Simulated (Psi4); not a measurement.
**A workflow on HNO2 (nitrous acid)**

Aim: a geometry optimisation (singlet HNO2, r2SCAN-3c/def2-mTZVPP), then a single-point energy (doublet [HNO2]+, U-r2SCAN-3c/def2-mTZVPP), then a structure relaxation (doublet [HNO2]+, U-r2SCAN-3c/def2-mTZVPP), then a single-point energy (singlet HNO2, r2SCAN-3c/def2-mTZVPP) of HNO2. 

Program for the calculation: Psi4 1.11.

**1. The molecule**

The species is HNO2 (4 atoms), meant as a singlet with charge 0. SMILES: `O=NO`. The shape is that of a GFN2-xTB optimisation. The run starts from this shape.

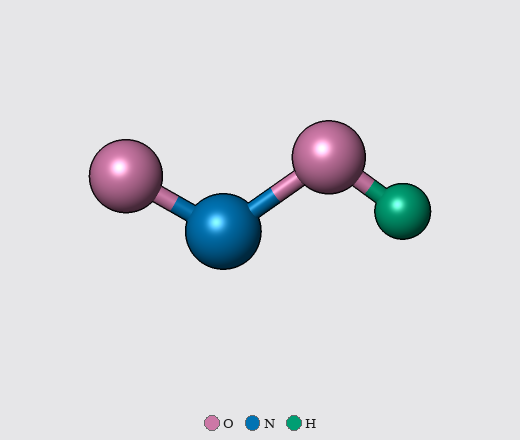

The structure, seen from a chosen angle (oxygen pink, nitrogen blue, hydrogen teal).

**2. A structure relaxation at r2SCAN-3c/def2-mTZVPP (density fitting) (run 1)**

input.in reads:

```
memory 1.6 GB

molecule {
  0 1
  O      0.424700     0.045690     1.471310
  N      0.319310    -0.411420     0.387280
  O     -0.357270     0.415910    -0.505360
  H     -0.386730    -0.050180    -1.353230
  symmetry c1
}


optimize("r2scan-3c")
print_variables()
```

On the command line:

```sh
$ psi4 -i input.in -o input.out -n 1
```

input.out:

```text
Psi4 1.11 release

gradient() will perform analytic gradient computation.

   => Loading Basis Set <=

    Name: DEF2-MTZVPP
    Role: ORBITAL
    Keyword: BASIS

   => R2SCAN3C: Empirical Dispersion <=

        a1 =       0.420000
        a2 =       5.650000
       alp =      16.000000
        s6 =       1.000000
        s8 =       0.000000
        s9 =       2.000000
        ga =       2.000000
        gc =       1.000000
        wf =       6.000000

         ---------------------------------------------------------
                                   SCF
                              RKS Reference
                        1 Threads,   1525 MiB Core
         ---------------------------------------------------------

  ==> Geometry <==

    Molecular point group: c1
    Full point group: C1

    Geometry (in Angstrom), charge = 0, multiplicity = 1:

       Center              X                  Y                   Z               Mass
    ------------   -----------------  -----------------  -----------------  -----------------
         O            0.314912286751     0.012253598501     1.056219001955    15.994914619570
         N            0.209522286751    -0.444856401499    -0.027810998045    14.003074004430
         O           -0.467057713249     0.382473598501    -0.920450998045    15.994914619570
         H           -0.496517713249    -0.083616401499    -1.768320998045     1.007825032230

  Running in c1 symmetry.

  Rotational constants: A =      3.40970  B =      0.41447  C =      0.36955 [cm^-1]
  Rotational constants: A = 102220.17443  B =  12425.55876  C =  11078.84916 [MHz]
  Nuclear repulsion =   69.815417064955625

  Charge       = 0
  Multiplicity = 1
  Electrons    = 24
  Nalpha       = 12
  Nbeta        = 12

  ==> Algorithm <==

  SCF Algorithm Type is DF.
  DIIS enabled.
  MOM disabled.
  Fractional occupation disabled.
  Guess Type is SAD.
  Energy threshold   = 1.00e-08
  Density threshold  = 1.00e-08
  Integral threshold = 1.00e-12

  ==> Primary Basis <==

  Basis Set: DEF2-MTZVPP
    Blend: DEF2-MTZVPP
    Number of shells: 33
    Number of basis functions: 77
    Number of Cartesian functions: 83
    Spherical Harmonics?: true
    Max angular momentum: 2

  ==> DFT Potential <==

   => LibXC <=

    Version 7.1.2

   => Composite Functional: R2SCAN3C <=

    Deriv               =              1
    GGA                 =           TRUE
    Meta                =           TRUE

    Exchange Hybrid     =          FALSE
    MP2 Hybrid          =          FALSE

   => Exchange Functionals <=

    1.0000   XC_MGGA_X_R2SCAN

   => Correlation Functionals <=

    1.0000   XC_MGGA_C_R2SCAN

   => LibXC Density Thresholds  <==

    XC_MGGA_C_R2SCAN:  1.00E-15
    XC_MGGA_X_R2SCAN:  1.00E-11

   => Molecular Quadrature <=

    Radial Scheme          =       TREUTLER
    Pruning Scheme         =           NONE
    Nuclear Scheme         =       TREUTLER

    Blocking Scheme        =         OCTREE
    BS radius alpha        =              1
    Pruning alpha          =              1
    Radial Points          =             75
    Spherical Points       =            302
    Total Points           =          86848
    Total Blocks           =            708
    Max Points             =            255
    Max Functions          =             76
    Weights Tolerance      =       1.00E-15

   => Loading Basis Set <=

    Name: (DEF2-MTZVPP AUX)
    Role: JKFIT
    Keyword: DF_BASIS_SCF

  ==> Integral Setup <==

  DFHelper Memory: AOs need 0.013 GiB; user supplied 0.687 GiB.
  SCF_SUBTYPE=INCORE selected. In-core MEM_DF algorithm will be used.
  Using in-core AOs.

  ==> MemDFJK: Density-Fitted J/K Matrices <==

    J tasked:                   Yes
    K tasked:                    No
    wK tasked:                   No
    Memory [MiB]:               703
    Algorithm:                 Core
    Schwarz Cutoff:           1E-12
    Mask sparsity (%):       0.3036
    Fitting Condition:        1E-10

   => Auxiliary Basis Set <=

  Basis Set: (DEF2-MTZVPP AUX)
    Blend: DEF2-UNIVERSAL-JKFIT
    Number of shells: 81
    Number of basis functions: 249
    Number of Cartesian functions: 299
    Spherical Harmonics?: true
    Max angular momentum: 4

  Cached 100.0% of DFT collocation blocks in 0.431 [GiB].

  Minimum eigenvalue in the overlap matrix is 7.6621196308E-04.
  Reciprocal condition number of the overlap matrix is 1.3740255192E-04.
    Using symmetric orthogonalization.

  ==> Pre-Iterations <==

  SCF Guess: Superposition of Atomic Densities via on-the-fly atomic UHF (no occupation information).

   -------------------------
    Irrep   Nso     Nmo
   -------------------------
     A         77      77
   -------------------------
    Total      77      77
   -------------------------

  ==> Iterations <==

                           Total Energy        Delta E     RMS |[F,P]|

[... 1 line left out ...]
   @DF-RKS iter   1:  -205.56623490074895   -2.21202e-01   7.71257e-03 DIIS/ADIIS
[... 5 lines left out ...]
   @DF-RKS iter   7:  -205.68249118227061   -9.40228e-06   7.78976e-06 DIIS
[... 29 lines left out ...]
    Final Occupation by Irrep:
[... 13 lines left out ...]
    Empirical Dispersion Energy =           0.0070567212269479
[... 91 lines left out ...]
    Weights Tolerance      =       1.00E-15
[... 191 lines left out ...]
                           Total Energy        Delta E     RMS |[F,P]|
[... 6 lines left out ...]
   @DF-RKS iter   5:  -205.68265796559581   -9.50959e-05   8.86679e-06 DIIS
[... 5 lines left out ...]
  Energy and wave function converged.
[... 19 lines left out ...]
    DFT Exchange-Correlation Energy =     -24.2482752928633261
[... 19 lines left out ...]
 Dipole Z            :          0.8149281           -1.6086136           -0.7936854
[... 165 lines left out ...]
    Weights Tolerance      =       1.00E-15
[... 42 lines left out ...]
   @DF-RKS iter   4:  -205.68448320273907   -5.03014e-05   7.29610e-05 DIIS
[... 5 lines left out ...]
  Energy and wave function converged.
[... 19 lines left out ...]
    DFT Exchange-Correlation Energy =     -24.2364826463606882
[... 19 lines left out ...]
 Dipole Z            :          0.8635585           -1.6301085           -0.7665500
[... 165 lines left out ...]
    Weights Tolerance      =       1.00E-15
[... 25 lines left out ...]
   @DF-RKS iter   4:  -205.68477990002572   -1.75393e-05   4.21740e-05 DIIS
[... 5 lines left out ...]
  Energy and wave function converged.
[... 19 lines left out ...]
    DFT Exchange-Correlation Energy =     -24.2319470749837222
[... 19 lines left out ...]
 Dipole Z            :          0.9267689           -1.6369114           -0.7101425
[... 165 lines left out ...]
    Weights Tolerance      =       1.00E-15
[... 25 lines left out ...]
   @DF-RKS iter   4:  -205.68100616526277   -8.65960e-04   1.80786e-04 DIIS/ADIIS
[... 5 lines left out ...]
   @DF-RKS iter  10:  -205.68109070497468   -1.24771e-11   6.14311e-09 DIIS
[... 19 lines left out ...]
    Two-Electron Energy =                 167.4077040894973436
[... 19 lines left out ...]
 Dipole Y            :         -0.2521372           -0.1390341           -0.3911713
[... 99 lines left out ...]
	  Convergence Criteria     1.00e-06 *    3.00e-04 *             o    1.20e-03 *             o
[... 91 lines left out ...]
   @DF-RKS iter   3:  -205.68376460910633   -3.96979e-02   3.43138e-04 DIIS/ADIIS
[... 5 lines left out ...]
   @DF-RKS iter   9:  -205.68407875895153   -6.71889e-11   4.80761e-08 DIIS
[... 19 lines left out ...]
    One-Electron Energy =                -418.0079496252969875
[... 19 lines left out ...]
 Dipole X            :          0.4334990           -0.5145060           -0.0810070
[... 98 lines left out ...]
	   Step    Total Energy     Delta E     Max Force     RMS Force      Max Disp      RMS Disp
[... 92 lines left out ...]
   @DF-RKS iter   2:  -205.67652336684259    7.61342e-03   1.86205e-03 DIIS/ADIIS
[... 5 lines left out ...]
   @DF-RKS iter   8:  -205.68489961318105   -4.49290e-10   7.31842e-08 DIIS
[... 19 lines left out ...]
    Nuclear Repulsion Energy =             69.1203640123243019
[... 5 lines left out ...]
    Total Energy =                       -205.6848996131969329
[... 108 lines left out ...]
	Measures of convergence in internal coordinates in au.
[... 96 lines left out ...]
   @DF-RKS iter   1:  -205.68490159078189   -1.77336e-04   5.89304e-05 DIIS
[... 5 lines left out ...]
   @DF-RKS iter   7:  -205.68491067155037   -1.38300e-10   4.74020e-08 DIIS
[... 19 lines left out ...]
    One-Electron Energy =                -418.4508988840699431
[... 19 lines left out ...]
 Dipole X            :          0.4048017           -0.4546893           -0.0498876
[... 98 lines left out ...]
	   Step    Total Energy     Delta E     Max Force     RMS Force      Max Disp      RMS Disp
[... 92 lines left out ...]
   @DF-RKS iter   2:  -205.68490971172787    1.21541e-06   2.34368e-05 DIIS
[... 5 lines left out ...]
  Energy and wave function converged.
[... 37 lines left out ...]
    DFT Exchange-Correlation Energy =     -24.2272538422383974
[... 19 lines left out ...]
 Dipole Z            :          0.9813380           -1.6401678           -0.6588297
[... 24 lines left out ...]
  Nuclear repulsion =   69.143308630193644

   => Molecular Quadrature <=

    Radial Scheme          =       TREUTLER
    Pruning Scheme         =           NONE
    Nuclear Scheme         =       TREUTLER

    Blocking Scheme        =         OCTREE
    BS radius alpha        =              1
    Pruning alpha          =              1
    Radial Points          =             75
    Spherical Points       =            302
    Total Points           =          86868
    Total Blocks           =            718
    Max Points             =            256
    Max Functions          =             76
    Weights Tolerance      =       1.00E-15

  -Total Gradient:
     Atom            X                  Y                   Z
    ------   -----------------  -----------------  -----------------
       1       -0.000192505135     0.000579223101     0.000308842614
       2       -0.000128377259     0.000535013091     0.000432259206
       3       -0.000101993672     0.000388997121     0.000284285795
       4       -0.000065490746     0.000336096987     0.000335502875

	total time  =          0 seconds =       0.00 minutes

    			-----------------------------------------

    			 OPTKING 3.0: for geometry optimizations

    			        with contributions from

    			-----------------------------------------

	                            ===> Fragment 1 <==

	 Z (Atomic Numbers)          Masses                          Geom
	       8.000000            15.994915          0.59368085  0.01304768  1.97600034
	       7.000000            14.003074          0.43291540 -0.89445036 -0.01839588
	       8.000000            15.994915         -0.91519437  0.78186665 -1.75149812
	       1.000000             1.007825         -0.91242532 -0.18806066 -3.30741437

	 - Coordinate -           - BOHR/RAD -       - ANG/DEG -
	 R(1,2)           =         2.197047           1.162627
	 R(2,3)           =         2.762441           1.461821
	 R(3,4)           =         1.833478           0.970235
	 B(1,2,3)         =         1.933252         110.767162
	 B(2,3,4)         =         1.783038         102.160530
	 D(1,2,3,4)       =        -3.141482        -179.993667

	        --- Internal Coordinate Step in ANG or DEG, aJ/ANG or AJ/DEG ---
	-------------------------------------------------------------------------------
	           Coordinate      Previous         Force          Change          New
	           ----------      --------        ------          ------        ------
	               R(1,2)       1.16263        0.00042        0.00002       1.16265
	               R(2,3)       1.46182        0.00011        0.00002       1.46184
	               R(3,4)       0.97023        0.00007        0.00001       0.97024
	             B(1,2,3)     110.76716        0.00000       -0.00016     110.76700
	             B(2,3,4)     102.16053       -0.00000       -0.00237     102.15816
	           D(1,2,3,4)    -179.99367       -0.00000       -0.00633    -180.00000
	-------------------------------------------------------------------------------

	                                 ==> Convergence Check <==

	Measures of convergence in internal coordinates in au.

	Criteria marked as inactive (o), active & met (*), and active & unmet ( ).

	----------------------------------------------------------------------------------------------
	   Step    Total Energy     Delta E     Max Force     RMS Force      Max Disp      RMS Disp
	----------------------------------------------------------------------------------------------
	  Convergence Criteria     1.00e-06 *    3.00e-04 *             o    1.20e-03 *             o
	----------------------------------------------------------------------------------------------
	     9    -205.68491104   -3.64e-07 *    5.08e-05 *    2.18e-05 o    1.11e-04 *    5.38e-05 o  ~
	----------------------------------------------------------------------------------------------

Next Geometry in Ang
	Fragment 1 (Ang)

	    O   0.3141928241   0.0069148525   1.0456639116
	    N   0.2290612651  -0.4733407080  -0.0097344634
	    O  -0.4843353952   0.4137500371  -0.9268529586
	    H  -0.4828020432  -0.0995137981  -1.7502180206

    Final optimized geometry and variables:
    Molecular point group: c1
    Full point group: C1

    Geometry (in Angstrom), charge = 0, multiplicity = 1:

    O            0.314162376981     0.006904533407     1.045654346915
    N            0.229088964277    -0.473322744681    -0.009734680913
    O           -0.484300005283     0.413746012493    -0.926852887290
    H           -0.482834685131    -0.099517417594    -1.750208309701

  Variable Map:
  ----------------------------------------------------------------------------
  "CURRENT ENERGY"                        =>    -205.684911035429
  "CURRENT REFERENCE ENERGY"              =>    -205.684911035429
  "DD SOLVATION ENERGY"                   =>       0.000000000000
  "DFT FUNCTIONAL TOTAL ENERGY"           =>    -205.692054513558
  "DFT TOTAL ENERGY"                      =>    -205.684911035429
  "DFT VV10 ENERGY"                       =>       0.000000000000
  "DFT XC ENERGY"                         =>     -24.227253842238
  "DISPERSION CORRECTION ENERGY"          =>      -0.000361228571
  "GRID ELECTRONS ALPHA"                  =>      12.000000228937
  "GRID ELECTRONS BETA"                   =>      12.000000228937
  "GRID ELECTRONS TOTAL"                  =>      24.000000457874
  "NUCLEAR REPULSION ENERGY"              =>      69.143308630194
  "ONE-ELECTRON ENERGY"                   =>    -418.447352340552
  "OPTIMIZATION ITERATIONS"               =>       9.000000000000
  "PCM POLARIZATION ENERGY"               =>       0.000000000000
  "PE ENERGY"                             =>       0.000000000000
  "R2SCAN3C DISPERSION CORRECTION ENERGY" =>      -0.000361228571
  "SCF ITERATION ENERGY"                  =>    -205.684911035429
  "SCF ITERATIONS"                        =>       7.000000000000
  "SCF TOTAL ENERGY"                      =>    -205.684911035429
  "TWO-ELECTRON ENERGY"                   =>     167.839243039039
  "XC GRID RADIAL POINTS"                 =>      75.000000000000
  "XC GRID SPHERICAL POINTS"              =>     302.000000000000
  "XC GRID TOTAL POINTS"                  =>   86868.000000000000

  Array Variable Map:
  ----------------------------------------------------------------------------
  "-D GRADIENT"                           =>      -0.000314900546 ... 0.000151622080 4 by 3
  "CURRENT DIPOLE"                        =>      -0.049659350227 ... -0.658829722351 1 by 3
  "CURRENT GRADIENT"                      =>      -0.000192505135 ... 0.000335502875 4 by 3
  "DFT TOTAL GRADIENT"                    =>      -0.000192505135 ... 0.000335502875 4 by 3
  "DISPERSION CORRECTION GRADIENT"        =>       0.000002437343 ... -0.000000388948 4 by 3
  "R2SCAN3C DISPERSION CORRECTION GRADIENT" =>       0.000002437343 ... -0.000000388948 4 by 3
  "SCF DIPOLE"                            =>      -0.049659350227 ... -0.658829722351 1 by 3
  "SCF TOTAL ENERGIES"                    =>    -205.684767963118 ... -205.684911035429 1 by 8
  "SCF TOTAL GRADIENT"                    =>      -0.000192505135 ... 0.000335502875 4 by 3

    Psi4 run time: 0:00:34.57

[set-up sections that repeat, and orbital energies of the middle runs, are left out above]
```

The script printed:

```text
Optimizer: Optimization complete!
```

Wall time 36 s (1 thread of Intel Xeon 6975P-C (Granite Rapids), shared host); peak memory 0.69 GiB.

Steps, from the record of the run:

```
step  energy from the first frame kept (eV)  largest force (eV/Å)
   0                                 0.0000                1.6870
   1                                -0.0045                1.1848
   2                                -0.0545                0.6803
   3                                -0.0624                0.2707
   4                                 0.0381                0.7993
   5                                -0.0432                0.2809
   6                                -0.0655                0.0870
   7                                -0.0658                0.0459
   8                                -0.0658                0.0360
```

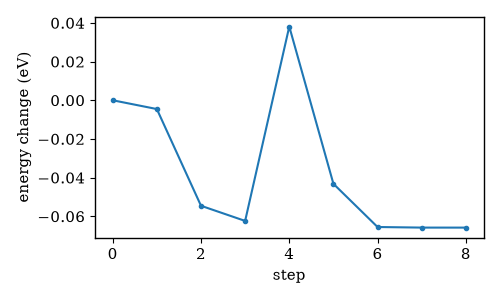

Energy along the run.

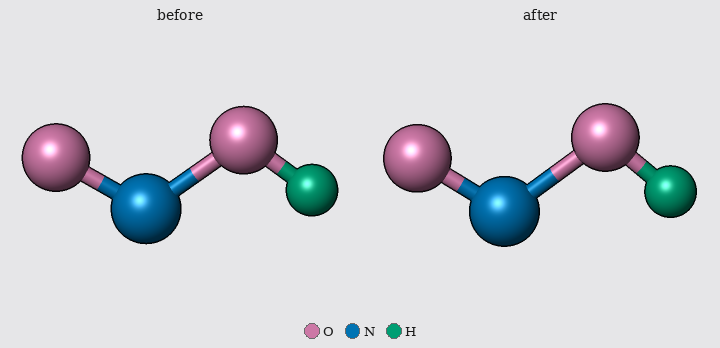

Before and after, at one scale.

After the run. Bond lengths: O1–N2 1.163 Å, N2–O3 1.462 Å, O3–H4 0.970 Å. Angles: O1–N2–O3 110.8°, N2–O3–H4 102.2°.

**3. The doublet cation: the energy at U-r2SCAN-3c/def2-mTZVPP (density fitting) (run 2)**

hno2.dat reads:

```
memory 1.6 GB

molecule mol {
  1 2
  O
  N 1 r2
  O 2 r3 1 a3
  H 3 r4 2 a4 1 d4

  r2 = 1.162627
  r3 = 1.46182
  a3 = 110.76718
  r4 = 0.970234
  a4 = 102.16056
  d4 = -179.99363
  symmetry c1
}

set {
  reference uks
}

result, w = energy("r2scan-3c", return_wfn=True)
print_variables()
```

On the command line:

```sh
$ psi4 -i hno2.dat -o hno2.out -n 1
```

hno2.out, cut to the lines that bear on the results:

```text
[...]
  Running in c1 symmetry.
[...]
  Nuclear repulsion =   69.143334429990290
[...]
  Multiplicity = 2
[...]
  Nalpha       = 12
  Nbeta        = 11
[...]
    Number of basis functions: 77
[...]
   @DF-UKS iter   1:  -205.20752912961407    9.56371e-02   5.63030e-03 ADIIS/DIIS
[...]
   @DF-UKS iter  11:  -205.27481191247429   -3.10549e-08   9.07940e-07 DIIS
[...]
   @S^2 Observed:                7.589269807E-01
[...]
    Orbital Energies [Eh]
    ---------------------
    Alpha Occupied:
       1A    -19.462740     2A    -19.395525     3A    -14.734480
       4A     -1.583141     5A     -1.376290     6A     -1.017512
       7A     -0.903954     8A     -0.841005     9A     -0.837672
      10A     -0.747625    11A     -0.661671    12A     -0.648734
    Alpha Virtual:
      13A     -0.483406    14A     -0.317138    15A     -0.176228
      16A     -0.069846    17A     -0.012405    18A      0.041483
      19A      0.051102    20A      0.095931    21A      0.139857
      22A      0.155744    23A      0.167352    24A      0.185110
      25A      0.211109    26A      0.272027    27A      0.274063
[...]
  @DF-UKS Final Energy:  -205.27481191247429
   => Energetics <=
    Nuclear Repulsion Energy =             69.1433344299902899
    One-Electron Energy =                -409.8537670290975257
    Two-Electron Energy =                 159.2431458783981384
    DFT Exchange-Correlation Energy =     -23.8147004010311072
    Empirical Dispersion Energy =           0.0071752092658683
    VV10 Nonlocal Energy =                  0.0000000000000000
    Total Energy =                       -205.2748119124742914
[...]
 Multipole Moments:
 ------------------------------------------------------------------------------------
     Multipole            Electronic (a.u.)      Nuclear  (a.u.)        Total (a.u.)
 ------------------------------------------------------------------------------------
 L = 1.  Multiply by 2.5417464519 to convert [e a0] to [Debye]
 Dipole X            :          0.0000207           -0.0000967           -0.0000760
 Dipole Y            :          0.7532814           -0.6879068            0.0653746
 Dipole Z            :         -0.6741643            1.5592446            0.8850803
 Magnitude           :                                                    0.8874914
[...]
```

Run time: 8.1 s. Hardware: 1 thread of Intel Xeon 6975P-C (Granite Rapids), shared host; peak memory 0.66 GiB.

(Continued in part 2 of 2.)
